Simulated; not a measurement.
## Geometry relaxation, with input and output: MoTe₂ (part 1 of 2)

MoTe₂ (slab, 3 atoms in the cell), computed with DFT PBE+D3(BJ), scalar-relativistic, plane waves, PAW, no spin polarisation.

It belongs to a series of runs on one base structure; here: sheet relaxed with its cell in the plane.

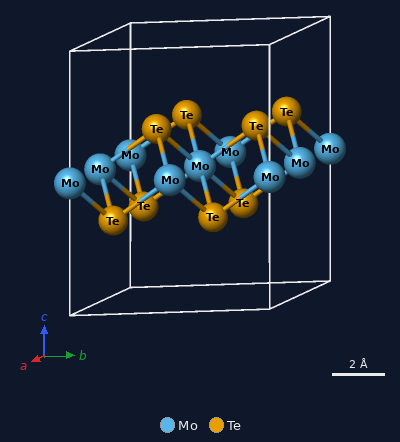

Fig. 1: The starting structure (ball-and-stick view of the 2 × 2 repeat of the cell, with the vacuum cut short, seen slightly off an axis). An atom can appear more than once, as a periodic image. Near neighbours in the periodic cell (some may lie outside the picture): Mo has 6 Te at 2.84 Å; Te has 3 Mo at 2.84 Å.

**The input**
```yaml
crystal:
  lattice:
    - [3.97044384, 0.0, 0.0]
    - [-1.98522192, 3.43850523, 0.0]
    - [0.0, 0.0, 23.3675756821]
  atoms:
    - { symbol: Mo, position: [0.0, 0.0, 0.5] }
    - { symbol: Te, position: [0.33333333, 0.66666667, 0.5720565909] }
    - { symbol: Te, position: [0.66666667, 0.33333333, 0.4279434091] }
basis:
  ecutwfc: 420.0
  fft_grid_basis: typed
kpoints:
  mp_grid: { grid: [12, 12, 1] }
hamiltonian:
  xc: pbe
  dispersion: d3bj
  pseudopotentials: { kind: paw }
scf:
  occupations: { method: gaussian, width: 0.05 }
output:
  forces: true
  eigenvalues: true
  stress: true
efield:
  axis: 3
  dipole_correction: true
  ramp_width: 0.04
relax:
  adjacent_minimum: "off"
  f_tol: 0.02
  max_steps: 60
  cell: { fix: [c, alpha, beta], stress_tol: 0.05 }
```

Hardware: 4 threads of Arm Neoverse V1, 24 GiB of memory available, shared host.

Launch command:
```bash
dft run input.yaml --threads 4 --pin off --max-ram 8847MiB --backend cpu --events-out ev --progress --plain --runs-dir out
```

**What the program printed**
```
Engine: dft, aarch64-unknown-linux-gnu
Pseudopotentials: kind: paw
Pseudopotential: Mo, paw, valence charge 14, recommended cutoff 420 eV (normal), Mo.paw
Pseudopotential: Te, paw, valence charge 16, recommended cutoff 420 eV (normal), Te.paw
Functional definition: PBE
  parameter kappa = 0.804
  parameter beta = 0.06672455060314922
  exchange = pbe_x(kappa = kappa, mu = beta*pi^2/3)
  correlation = pbe_c(beta = beta)
Crystal: 3 atoms, lattice volume = 319.023 Å³
Basis set: ecut = 420 eV, 6319 PW (Γ), exchange–correlation on 54×54×320 points (8 copies of the dense FFT grid, shifted against one another)
Bands: 28, of which v1, the nominal top of the filled ones, is band 23 counted from 1 (22 counted from 0)
Symmetry: 6 space group operations
k-points: 19 of 144 (time reversal used)
Non-local potential: Mo, projectors of the file, l = 0: 3, l = 1: 2, l = 2: 2, l = 3: 1
Non-local potential: Te, projectors of the file, l = 0: 2, l = 1: 2, l = 2: 2, l = 3: 2
PAW form: soft (Blöchl's): semilocal exchange-correlation on the pseudo side does not see the compensation charge
PAW one-centre angular grid: Mo, 590 points (default); XC on 64 Gauss nodes
PAW one-centre angular grid: Te, 590 points (default); XC on 64 Gauss nodes
Initial density: superposition of atomic densities (neutral atoms: chi_scale 0, normalization atom), corrected by the library's trained network
Initial wavefunctions: pseudopotential atomic-orbital guess
Functional: x = pbe(κ = 0.804, μ = 0.2195149727645171), c = pbe(β = 0.06672455060314922)
SCF iter   1: F=—  HF=-18916.668796 eV  |F-HF|=—  |Δ(HF+E_count)|=         —  Δρ=5.25e-3  dr2=7.71e-2  ethr=1.77e-3  p=0.000 e·Å  D=2.19e-14 V/Å  ΔV_dip=-0.00 eV  dr2_dipole=4.31e-10  V_vac-E_F(+/−)=4.90/4.90 eV  ⟨swp⟩=8.6  Hψ=2626  notcnv=0
efield: sawtooth ramp at fractional position 0.9800 (placed from the atoms, in the widest stretch of the axis that holds none; the zero of the levels goes with the place), width 0.0400; the density the first Hamiltonian is built on has a dipole p = 0.000 e·Å; the dipole correction subtracts the counter field D = 2.19e-14 V/Å, which shifts the + side's vacuum level by -0.00 eV against the − side's; the planar-averaged density in the ramp window peaks in size at 4.1e-6 e/Å³
preconditioner: auto → LDOS  [insulator: Δε(μ)=0.100 eV  Ē_g=6.315 eV  σ=0.050 eV  W_gap=0.83  n_scr=44 (ndim 8)  ℏωp=8.8 eV  f_vac=0.693  D(μ)=0.57/eV (n_scr^D=4)  ε∞_Penn≈3.0  β→1.0]
SCF iter   2: F=—  HF=-18916.703566 eV  |F-HF|=—  |Δ(HF+E_count)|=   3.48e-2  Δρ=7.09e-3  dr2=3.61e-1  ethr=1.68e-4  p=-0.000 e·Å  D=-3.01e-5 V/Å  ΔV_dip=0.00 eV  dr2_dipole=9.25e-9  V_vac-E_F(+/−)=4.43/4.43 eV  ⟨swp⟩=3.0  Hψ=1283  notcnv=0  defer=13
SCF iter   3: F=—  HF=-18916.661026 eV  |F-HF|=—  |Δ(HF+E_count)|=   4.25e-2  Δρ=1.63e-3  dr2=2.16e-2  ethr=1.68e-4  p=-0.000 e·Å  D=-6.66e-6 V/Å  ΔV_dip=0.00 eV  dr2_dipole=3.18e-10  V_vac-E_F(+/−)=4.77/4.77 eV  ⟨swp⟩=2.9  Hψ=856  notcnv=0  defer=13
SCF iter   4: F=—  HF=-18916.658667 eV  |F-HF|=—  |Δ(HF+E_count)|=   2.36e-3  Δρ=3.95e-4  dr2=3.05e-4  ethr=4.70e-5  p=-0.000 e·Å  D=-3.49e-6 V/Å  ΔV_dip=0.00 eV  dr2_dipole=1.38e-11  V_vac-E_F(+/−)=4.68/4.68 eV  ⟨swp⟩=1.8  Hψ=724  notcnv=0  defer=12
SCF iter   5: F=—  HF=-18916.658596 eV  |F-HF|=—  |Δ(HF+E_count)|=   7.15e-5  Δρ=6.75e-5  dr2=1.70e-5  ethr=6.64e-7  p=0.000 e·Å  D=1.97e-7 V/Å  ΔV_dip=-0.00 eV  dr2_dipole=4.10e-12  V_vac-E_F(+/−)=4.68/4.68 eV  ⟨swp⟩=3.0  Hψ=1128  notcnv=0  defer=12
SCF iter   6: F=—  HF=-18916.658666 eV  |F-HF|=—  |Δ(HF+E_count)|=   7.04e-5  Δρ=1.03e-5  dr2=2.24e-7  ethr=3.70e-8  p=0.000 e·Å  D=2.02e-7 V/Å  ΔV_dip=-0.00 eV  dr2_dipole=4.40e-11  V_vac-E_F(+/−)=4.69/4.69 eV  ⟨swp⟩=2.0  Hψ=636  notcnv=0  defer=12
SCF iter   7: F=-18916.658667 eV  HF=-18916.658667 eV  |F-HF|=1.07e-7  |Δ(HF+E_count)|=   1.21e-6  Δρ=2.41e-6  dr2=2.38e-8  ethr=2.17e-10  p=-0.000 e·Å  D=-1.71e-6 V/Å  ΔV_dip=0.00 eV  dr2_dipole=3.99e-10  V_vac-E_F(+/−)=4.69/4.69 eV  ⟨swp⟩=11.2  Hψ=2461  notcnv=0
SCF 1 converged in 7 iterations: F = -18916.658667 eV  dr2 = 2.38e-8
  greatest PAW one-centre occupation: 0.998 electrons in one spin orbital (limit 2), on the Mo atom at site 0 (counted from 0), in its partial waves of l = 0
relax step   1: F+E_penalty+E_count = -18916.65866727 eV  Δ(F+E_penalty+E_count) = +0.000e0 eV  max|allowed force component| = 5.684e-1 eV/Å  Δτ_max = 0.0000 Å  P = -2.555 GPa  Ω = 319.023 Å³  fix = [c, alpha, beta]  reactions: c -0.963 GPa  (7 SCF iters, dr2 threshold 1.00e-7 eV, accepted)
Crystal: 3 atoms, lattice volume = 288.187 Å³
Basis set: ecut = 420 eV, 5683 PW (Γ), exchange–correlation on 54×54×320 points (8 copies of the dense FFT grid, shifted against one another)
Initial density: handed on by an earlier stage of this run
Initial wavefunctions: those handed on with the density
iter 1 solved again at ethr=3.62e-4 eV; its pass at ethr=3.10e-3 eV (dr2=1.67e-1 eV) is discarded
SCF iter   1: F=—  HF=-18916.979567 eV  |F-HF|=—  |Δ(HF+E_count)|=         —  Δρ=4.21e-3  dr2=1.68e-1  ethr=3.62e-4  p=-0.000 e·Å  D=-1.71e-6 V/Å  ΔV_dip=0.00 eV  dr2_dipole=3.72e-10  V_vac-E_F(+/−)=4.82/4.82 eV  ⟨swp⟩=1.0  Hψ=3297  notcnv=0
efield: sawtooth ramp at fractional position 0.9800 (handed on by an earlier solve), width 0.0400; the density the first Hamiltonian is built on has a dipole p = -0.000 e·Å; the dipole correction subtracts the counter field D = -1.71e-6 V/Å, which shifts the + side's vacuum level by +0.00 eV against the − side's; the planar-averaged density in the ramp window peaks in size at 6.1e-6 e/Å³
preconditioner: auto → LDOS  [insulator: Δε(μ)=0.101 eV  Ē_g=6.932 eV  σ=0.050 eV  W_gap=0.84  n_scr=44 (ndim 8)  ℏωp=9.3 eV  f_vac=0.693  D(μ)=0.54/eV (n_scr^D=4)  ε∞_Penn≈2.8  β→1.0]
SCF iter   2: F=—  HF=-18917.083540 eV  |F-HF|=—  |Δ(HF+E_count)|=   1.04e-1  Δρ=9.42e-3  dr2=1.01e0  ethr=3.62e-4  p=0.000 e·Å  D=1.54e-6 V/Å  ΔV_dip=-0.00 eV  dr2_dipole=3.58e-10  V_vac-E_F(+/−)=3.85/3.85 eV  ⟨swp⟩=5.4  Hψ=1333  notcnv=0  recentre
preconditioner: auto → Resta (q_TF=auto, 2.009 Å⁻¹)  ε∞=2.8  [insulator: Δε(μ)=0.179 eV  Ē_g=7.007 eV  σ=0.050 eV  W_gap=0.99  n_scr=44 (ndim 8)  ℏωp=9.3 eV  f_vac=0.694  D(μ)=0.03/eV (n_scr^D=0)  ε∞_Penn≈2.8  vacuum switching on, ρ_ref=3.6e-3 e/Å³  β→0.5]
SCF iter   3: F=—  HF=-18916.961203 eV  |F-HF|=—  |Δ(HF+E_count)|=   1.22e-1  Δρ=1.08e-3  dr2=4.95e-3  ethr=3.62e-4  p=0.000 e·Å  D=3.78e-7 V/Å  ΔV_dip=-0.00 eV  dr2_dipole=1.72e-11  V_vac-E_F(+/−)=4.59/4.59 eV  ⟨swp⟩=3.1  Hψ=975  notcnv=0  defer=12
SCF iter   4: F=—  HF=-18916.961184 eV  |F-HF|=—  |Δ(HF+E_count)|=   1.90e-5  Δρ=1.85e-4  dr2=1.31e-4  ethr=1.08e-5  p=-0.000 e·Å  D=-3.70e-6 V/Å  ΔV_dip=0.00 eV  dr2_dipole=1.88e-9  V_vac-E_F(+/−)=4.55/4.55 eV  ⟨swp⟩=2.0  Hψ=695  notcnv=0  defer=12
SCF iter   5: F=—  HF=-18916.961219 eV  |F-HF|=—  |Δ(HF+E_count)|=   3.52e-5  Δρ=7.72e-5  dr2=3.32e-5  ethr=2.84e-7  p=0.000 e·Å  D=9.21e-6 V/Å  ΔV_dip=-0.00 eV  dr2_dipole=9.92e-9  V_vac-E_F(+/−)=4.54/4.54 eV  ⟨swp⟩=2.3  Hψ=795  notcnv=0  defer=12
SCF iter   6: F=—  HF=-18916.961221 eV  |F-HF|=—  |Δ(HF+E_count)|=   1.32e-6  Δρ=1.82e-5  dr2=1.31e-6  ethr=7.22e-8  p=-0.000 e·Å  D=-1.62e-5 V/Å  ΔV_dip=0.00 eV  dr2_dipole=3.08e-8  V_vac-E_F(+/−)=4.55/4.55 eV  ⟨swp⟩=2.2  Hψ=652  notcnv=0  defer=12
SCF iter   7: F=—  HF=-18916.961222 eV  |F-HF|=—  |Δ(HF+E_count)|=   1.39e-6  Δρ=7.22e-6  dr2=1.09e-6  ethr=6.52e-10  p=0.000 e·Å  D=4.60e-5 V/Å  ΔV_dip=-0.00 eV  dr2_dipole=2.46e-7  V_vac-E_F(+/−)=4.55/4.55 eV  ⟨swp⟩=11.6  Hψ=2601  notcnv=0
iter 8 did not close the SCF: its close was put off until two iterations running show no level that it waits for move by more than its bar (scf_convergence_deferred on its scf_iter line)
SCF iter   8: F=-18916.961222 eV  HF=-18916.961222 eV  |F-HF|=1.18e-7  |Δ(HF+E_count)|=   3.83e-8  Δρ=3.87e-6  dr2=1.88e-7  ethr=6.52e-10  p=-0.000 e·Å  D=-1.80e-5 V/Å  ΔV_dip=0.00 eV  dr2_dipole=3.79e-8  V_vac-E_F(+/−)=4.55/4.55 eV  ⟨swp⟩=5.2  Hψ=1993  notcnv=0
SCF iter   9: F=-18916.961222 eV  HF=-18916.961222 eV  |F-HF|=3.46e-9  |Δ(HF+E_count)|=   4.46e-8  Δρ=1.42e-6  dr2=1.73e-8  ethr=4.10e-10  p=-0.000 e·Å  D=-4.89e-6 V/Å  ΔV_dip=0.00 eV  dr2_dipole=2.82e-9  V_vac-E_F(+/−)=4.55/4.55 eV  ⟨swp⟩=3.9  Hψ=1835  notcnv=0
WARN: dispersion: an atom stands within reach of a switch of its C6 between two reference coordination numbers of its element: through that C6 alone, e_disp changes by 0.025 eV or more while the distances to its neighbours run over a stretch of 0.05 Å that contains this geometry (sites counted from 0 in the run's list of atoms or, in a supercell that it derives, in that cell's: here a list of 3) — site 0 (Mo): coordination number 6.594 (about 6.40 to 6.79 with every neighbour 0.05 Å farther or nearer), switch near 6.499 between the references 11.056 (weight 1.00) and 1.942 (weight 0.00), e_disp changing by some 0.15 eV. This is how the published method behaves, and the energy and the forces stay consistent. Where you compare this geometry's total energy with another's, compare their components.e_disp too, and, where the geometries are yours to choose, keep both on one side of the switch, which a site's coordination number tells: a relaxation that ends in reach of it can search the other side under relax.adjacent_minimum: search, except where no move that the cell, the constraints and the symmetry allow carries the atom there
SCF 2 converged in 9 iterations: F = -18916.961222 eV  dr2 = 1.73e-8
relax step   2: F+E_penalty+E_count = -18916.96122199 eV  Δ(F+E_penalty+E_count) = -3.026e-1 eV  max|allowed force component| = 9.084e-1 eV/Å  Δτ_max = 0.0499 Å  P = -0.203 GPa  Ω = 288.187 Å³  energy of the carried Pulay correction = +1.374e-3 eV  fix = [c, alpha, beta]  reactions: c +1.648 GPa  (9 SCF iters, dr2 threshold 3.00e-7 eV, accepted)
Crystal: 3 atoms, lattice volume = 259.323 Å³
Basis set: ecut = 420 eV, 5017 PW (Γ), exchange–correlation on 54×54×320 points (8 copies of the dense FFT grid, shifted against one another)
iter 1 solved again at ethr=1.69e-4 eV; its pass at ethr=3.10e-3 eV (dr2=7.76e-2 eV) is discarded
SCF iter   1: F=—  HF=-18917.361231 eV  |F-HF|=—  |Δ(HF+E_count)|=         —  Δρ=6.01e-3  dr2=7.94e-2  ethr=1.69e-4  p=-0.000 e·Å  D=-4.89e-6 V/Å  ΔV_dip=0.00 eV  dr2_dipole=3.84e-9  V_vac-E_F(+/−)=4.34/4.34 eV  ⟨swp⟩=1.5  Hψ=3438  notcnv=0
efield: sawtooth ramp at fractional position 0.9800 (handed on by an earlier solve), width 0.0400; the density the first Hamiltonian is built on has a dipole p = -0.000 e·Å; the dipole correction subtracts the counter field D = -4.89e-6 V/Å, which shifts the + side's vacuum level by +0.00 eV against the − side's; the planar-averaged density in the ramp window peaks in size at 2.3e-6 e/Å³
preconditioner: auto → LDOS  [insulator: Δε(μ)=0.090 eV  Ē_g=7.057 eV  σ=0.050 eV  W_gap=0.64  n_scr=32 (ndim 8)  ℏωp=9.8 eV  f_vac=0.673  D(μ)=0.97/eV (n_scr^D=6)  ε∞_Penn≈2.9  β→1.0]
SCF iter   2: F=—  HF=-18917.365829 eV  |F-HF|=—  |Δ(HF+E_count)|=   4.60e-3  Δρ=4.46e-3  dr2=6.59e-2  ethr=1.69e-4  p=0.000 e·Å  D=3.85e-6 V/Å  ΔV_dip=-0.00 eV  dr2_dipole=3.22e-9  V_vac-E_F(+/−)=4.16/4.16 eV  ⟨swp⟩=3.1  Hψ=1139  notcnv=0
SCF iter   3: F=—  HF=-18917.346100 eV  |F-HF|=—  |Δ(HF+E_count)|=   1.97e-2  Δρ=8.80e-4  dr2=2.70e-3  ethr=1.43e-4  p=0.000 e·Å  D=5.76e-9 V/Å  ΔV_dip=-0.00 eV  dr2_dipole=2.76e-11  V_vac-E_F(+/−)=4.23/4.23 eV  ⟨swp⟩=2.8  Hψ=1044  notcnv=0  defer=1
SCF iter   4: F=—  HF=-18917.345508 eV  |F-HF|=—  |Δ(HF+E_count)|=   5.92e-4  Δρ=1.48e-4  dr2=8.14e-5  ethr=5.86e-6  p=-0.000 e·Å  D=-1.36e-7 V/Å  ΔV_dip=0.00 eV  dr2_dipole=9.45e-12  V_vac-E_F(+/−)=4.22/4.22 eV  ⟨swp⟩=3.1  Hψ=1106  notcnv=0  defer=1
SCF iter   5: F=—  HF=-18917.345562 eV  |F-HF|=—  |Δ(HF+E_count)|=   5.42e-5  Δρ=3.74e-5  dr2=6.35e-6  ethr=1.77e-7  p=0.000 e·Å  D=1.71e-7 V/Å  ΔV_dip=-0.00 eV  dr2_dipole=4.84e-16  V_vac-E_F(+/−)=4.21/4.21 eV  ⟨swp⟩=2.9  Hψ=1117  notcnv=0  defer=1
SCF iter   6: F=—  HF=-18917.345563 eV  |F-HF|=—  |Δ(HF+E_count)|=   1.00e-6  Δρ=1.15e-5  dr2=3.34e-7  ethr=1.38e-8  p=0.000 e·Å  D=1.61e-7 V/Å  ΔV_dip=-0.00 eV  dr2_dipole=9.23e-15  V_vac-E_F(+/−)=4.21/4.21 eV  ⟨swp⟩=2.4  Hψ=732  notcnv=0  defer=1
SCF iter   7: F=-18917.345564 eV  HF=-18917.345564 eV  |F-HF|=8.14e-8  |Δ(HF+E_count)|=   5.69e-7  Δρ=3.18e-6  dr2=1.94e-8  ethr=6.52e-10  p=0.000 e·Å  D=1.47e-7 V/Å  ΔV_dip=-0.00 eV  dr2_dipole=3.02e-14  V_vac-E_F(+/−)=4.21/4.21 eV  ⟨swp⟩=8.6  Hψ=2309  notcnv=0
SCF 3 converged in 7 iterations: F = -18917.345564 eV  dr2 = 1.94e-8
relax step   3: F+E_penalty+E_count = -18917.34556401 eV  Δ(F+E_penalty+E_count) = -3.843e-1 eV  max|allowed force component| = 1.170e-1 eV/Å  Δτ_max = 0.1906 Å  P = -0.972 GPa  Ω = 259.323 Å³  energy of the carried Pulay correction = +2.793e-3 eV  fix = [c, alpha, beta]  reactions: c -0.265 GPa  (7 SCF iters, dr2 threshold 3.00e-7 eV, accepted)
Crystal: 3 atoms, lattice volume = 232.045 Å³
Basis set: ecut = 420 eV, 4531 PW (Γ), exchange–correlation on 54×54×320 points (8 copies of the dense FFT grid, shifted against one another)
iter 1 solved again at ethr=2.04e-4 eV; its pass at ethr=3.10e-3 eV (dr2=9.39e-2 eV) is discarded
SCF iter   1: F=—  HF=-18917.423578 eV  |F-HF|=—  |Δ(HF+E_count)|=         —  Δρ=3.68e-3  dr2=9.73e-2  ethr=2.04e-4  p=0.000 e·Å  D=1.47e-7 V/Å  ΔV_dip=-0.00 eV  dr2_dipole=9.52e-12  V_vac-E_F(+/−)=4.36/4.36 eV  ⟨swp⟩=1.5  Hψ=3410  notcnv=0
efield: sawtooth ramp at fractional position 0.9800 (handed on by an earlier solve), width 0.0400; the density the first Hamiltonian is built on has a dipole p = 0.000 e·Å; the dipole correction subtracts the counter field D = 1.47e-7 V/Å, which shifts the + side's vacuum level by -0.00 eV against the − side's; the planar-averaged density in the ramp window peaks in size at 6.3e-6 e/Å³
preconditioner: auto → LDOS  [insulator: Δε(μ)=0.212 eV  Ē_g=7.377 eV  σ=0.050 eV  W_gap=0.83  n_scr=14 (ndim 8)  ℏωp=10.3 eV  f_vac=0.665  D(μ)=1.38/eV (n_scr^D=6)  ε∞_Penn≈3.0  β→1.0]
SCF iter   2: F=—  HF=-18917.419815 eV  |F-HF|=—  |Δ(HF+E_count)|=   3.76e-3  Δρ=2.73e-3  dr2=6.50e-2  ethr=2.04e-4  p=-0.000 e·Å  D=-2.22e-8 V/Å  ΔV_dip=0.00 eV  dr2_dipole=2.14e-12  V_vac-E_F(+/−)=4.00/4.00 eV  ⟨swp⟩=3.5  Hψ=1101  notcnv=0
SCF iter   3: F=—  HF=-18917.408954 eV  |F-HF|=—  |Δ(HF+E_count)|=   1.09e-2  Δρ=4.99e-4  dr2=9.78e-4  ethr=1.41e-4  p=-0.000 e·Å  D=-1.50e-8 V/Å  ΔV_dip=0.00 eV  dr2_dipole=3.99e-16  V_vac-E_F(+/−)=4.14/4.14 eV  ⟨swp⟩=2.9  Hψ=1008  notcnv=0  defer=1
SCF iter   4: F=—  HF=-18917.408713 eV  |F-HF|=—  |Δ(HF+E_count)|=   2.41e-4  Δρ=1.43e-4  dr2=4.21e-5  ethr=2.13e-6  p=-0.000 e·Å  D=-9.00e-9 V/Å  ΔV_dip=0.00 eV  dr2_dipole=1.18e-14  V_vac-E_F(+/−)=4.11/4.11 eV  ⟨swp⟩=2.7  Hψ=1004  notcnv=0  defer=1
SCF iter   5: F=—  HF=-18917.408728 eV  |F-HF|=—  |Δ(HF+E_count)|=   1.48e-5  Δρ=3.22e-5  dr2=2.98e-6  ethr=9.15e-8  p=-0.000 e·Å  D=-5.21e-9 V/Å  ΔV_dip=0.00 eV  dr2_dipole=3.48e-15  V_vac-E_F(+/−)=4.11/4.11 eV  ⟨swp⟩=2.9  Hψ=1050  notcnv=0  defer=1
SCF iter   6: F=-18917.408729 eV  HF=-18917.408729 eV  |F-HF|=3.86e-7  |Δ(HF+E_count)|=   9.92e-7  Δρ=9.58e-6  dr2=1.68e-7  ethr=6.52e-10  p=-0.000 e·Å  D=-5.91e-9 V/Å  ΔV_dip=0.00 eV  dr2_dipole=1.43e-14  V_vac-E_F(+/−)=4.11/4.11 eV  ⟨swp⟩=9.6  Hψ=2628  notcnv=0
SCF 4 converged in 6 iterations: F = -18917.408729 eV  dr2 = 1.68e-7
relax step   4: F+E_penalty+E_count = -18917.40872929 eV  Δ(F+E_penalty+E_count) = -6.317e-2 eV  max|allowed force component| = 5.716e-3 eV/Å  Δτ_max = 0.0792 Å  P = +0.512 GPa  Ω = 232.045 Å³  energy of the carried Pulay correction = +4.271e-3 eV  fix = [c, alpha, beta]  reactions: c -0.016 GPa  (6 SCF iters, dr2 threshold 3.00e-7 eV, accepted)
```
